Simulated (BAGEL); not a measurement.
# [NO2]+ (SMILES O=[N+]=O) at PBE0/def2-TZVPPD (density fitting with qzvpp-jkfit)

Aim: the energy change on altering one bond length of [NO2]+ at PBE0/def2-TZVPPD (density fitting with qzvpp-jkfit), from 2 runs. 

The results are computed with BAGEL 1.2.2.

### 1 Starting point

The species is [NO2]+ (3 atoms), typed as a singlet with charge +1. As SMILES, `O=[N+]=O`. The coordinates come from a GFN2-xTB relaxation.

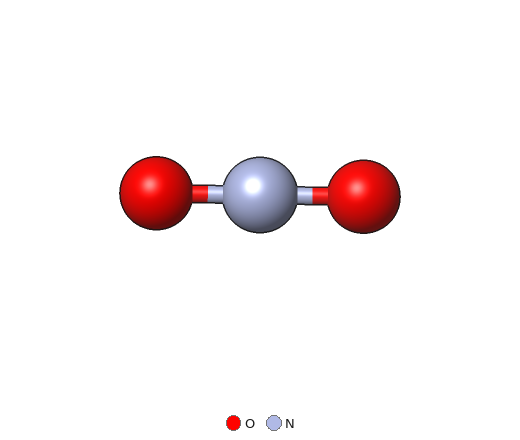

The structure, seen from a chosen angle (oxygen red, nitrogen light blue).

### 2 The energy at PBE0/def2-TZVPPD (density fitting with qzvpp-jkfit)

The input, input.json:

```json
{ "bagel": [

{
  "title": "molecule",
  "basis": "def2-tzvppd.json",
  "df_basis": "qzvpp-jkfit",
  "angstrom": "true",
  "geometry": [
    { "atom": "O", "xyz": [   -0.563200,    0.911190,   -0.206000 ] },
    { "atom": "N", "xyz": [   -0.000010,   -0.000010,    0.000000 ] },
    { "atom": "O", "xyz": [    0.563210,   -0.911180,    0.206000 ] }
  ]
},
{ "title": "ks", "xc_func": "pbe0", "charge": 1 },
{ "title": "print", "file": "orbitals.molden", "orbitals": "true" }

]}
```

The basis set def2-TZVPPD is read from a file made from the Basis Set Exchange's data (not shown).

Launch:

```
$ BAGEL_NUM_THREADS=1 BAGEL input.json > input.out
```

What it wrote:

```text
* using 1 threads per process

  ===============================================================
  ===============================================================

  *** Geometry ***

  { "atom" : "O", "xyz" : [     -1.064294,      1.721900,     -0.389284 ] },
  { "atom" : "N", "xyz" : [     -0.000019,     -0.000019,      0.000000 ] },
  { "atom" : "O", "xyz" : [      1.064313,     -1.721881,      0.389284 ] },

  Number of auxiliary basis functions:      231

  Since a DF basis is specified, we compute 2- and 3-index integrals:
    o Being stored without compression. Storage requirement is 0.025 GB

  Number of basis functions:      117
  Number of electrons      :       23

    * METHOD: MOLECULE                             0.07

  *** Kohn-Sham DFT ***

    * Removing 3913 points whose weight is below 1.00e-10
    * Grid points: 40805

  === Nuclear Repulsion ===
    69.8569293630

       - DIIS with orbital gradients will be used.

  === KS iteration (pbe0 / def2-tzvppd.json) ===
      0       -180.79202748          0.18481499           0.12
      1       -183.88802536          0.18208425           0.11
      2       -188.96356761          0.18718097           0.12
      3       -201.93644468          0.09355603           0.12
      4       -203.89885084          0.04993035           0.12
      5       -204.53300117          0.01614362           0.12
      6       -204.59079673          0.00589591           0.12
      7       -204.58934450          0.00589319           0.12
      8       -204.59999132          0.00024742           0.12
      9       -204.60000815          0.00004739           0.12
     10       -204.60000886          0.00000131           0.12
     11       -204.60000886          0.00000024           0.12
     12       -204.60000886          0.00000005           0.11
     13       -204.60000886          0.00000002           0.12
     14       -204.60000886          0.00000001           0.12
    * SCF iteration converged.

    * Permanent dipole moment:
           (    0.000002,     0.000022,    -0.000003) a.u.

    * METHOD: KS                                   1.91

    * METHOD: PRINT                                0.02

  ===============================================================
```

Run time: 2.1 s. Hardware: 1 thread of Arm Neoverse V2, shared host; peak memory 0.25 GiB.

### 3 The distorted shape, same level

The input, input.json:

```json
{ "bagel": [

{
  "title": "molecule",
  "basis": "def2-tzvppd.json",
  "df_basis": "qzvpp-jkfit",
  "angstrom": "true",
  "geometry": [
    { "atom": "O", "xyz": [   -0.844774,    1.366756,   -0.308992 ] },
    { "atom": "N", "xyz": [   -0.000010,   -0.000010,    0.000000 ] },
    { "atom": "O", "xyz": [    0.563210,   -0.911180,    0.206000 ] }
  ]
},
{
  "title": "ks",
  "xc_func": "pbe0",
  "charge": 1
},
{
  "title": "print",
  "file": "orbitals.molden",
  "orbitals": "true"
}

]}
```

The basis set def2-TZVPPD is read from a file made from the Basis Set Exchange's data (not shown).

Launch:

```
$ BAGEL_NUM_THREADS=1 BAGEL input.json > input.out
```

What it wrote:

```text
* using 1 threads per process

  ===============================================================
  ===============================================================

  *** Geometry ***

  { "atom" : "O", "xyz" : [     -1.596391,      2.582795,     -0.583910 ] },
  { "atom" : "N", "xyz" : [     -0.000019,     -0.000019,      0.000000 ] },
  { "atom" : "O", "xyz" : [      1.064313,     -1.721881,      0.389284 ] },

  Number of auxiliary basis functions:      231

  Since a DF basis is specified, we compute 2- and 3-index integrals:
    o Being stored without compression. Storage requirement is 0.025 GB

  Number of basis functions:      117
  Number of electrons      :       23

    * METHOD: MOLECULE                             0.07

  *** Kohn-Sham DFT ***

    * Removing 3336 points whose weight is below 1.00e-10
    * Grid points: 41382

  === Nuclear Repulsion ===
    57.6973145965

       - DIIS with orbital gradients will be used.

  === KS iteration (pbe0 / def2-tzvppd.json) ===
      0       -171.21593447          0.19504021           0.12
      1       -155.39216942          0.15143000           0.12
      2       -171.14858094          0.17340032           0.12
      3       -190.90014245          0.14051196           0.12
      4       -197.00888775          0.08989027           0.12
      5       -204.15294616          0.02976709           0.12
      6       -203.32967419          0.05891829           0.12
      7       -204.10541897          0.03047902           0.12
      8       -204.36114682          0.01375078           0.12
      9       -204.42995848          0.00285507           0.12
     10       -204.43290199          0.00044906           0.12
     11       -204.43297063          0.00007072           0.12
     12       -204.43297265          0.00002824           0.12
     13       -204.43297294          0.00000453           0.12
     14       -204.43297295          0.00000381           0.12
     15       -204.43297295          0.00000042           0.12
     16       -204.43297295          0.00000010           0.12
     17       -204.43297295          0.00000002           0.12
     18       -204.43297295          0.00000000           0.12
    * SCF iteration converged.

    * Permanent dipole moment:
           (   -0.338778,     0.548112,    -0.123916) a.u.

    * METHOD: KS                                   2.48

    * METHOD: PRINT                                0.02

  ===============================================================
```

Wall time 2.7 s (1 thread of Arm Neoverse V2, shared host); peak memory 0.25 GiB.

### 4 Results

At PBE0/def2-TZVPPD (density fitting with qzvpp-jkfit):

| quantity | value |
| --- | --- |
| first shape: total energy | -204.60001 Eh |
| first shape: HOMO energy | -21.22 eV |
| first shape: LUMO energy | -10.39 eV |
| first shape: HOMO–LUMO gap | 10.83 eV |
| distorted shape: total energy | -204.43297 Eh |
| distorted shape: HOMO energy | -18.58 eV |
| distorted shape: LUMO energy | -12.93 eV |
| distorted shape: HOMO–LUMO gap | 5.65 eV |
| energy change with the O1–N2 bond stretched from 1.091 to 1.636 Å | 4.545 eV |

**Reading.** With the O1–N2 bond stretched from 1.091 to 1.636 Å the energy rises by 4.55 eV (439 kJ/mol). The first shape isn't relaxed at this level, so the change isn't measured from a minimum. A restricted reference can't describe the breaking bond well at this length.
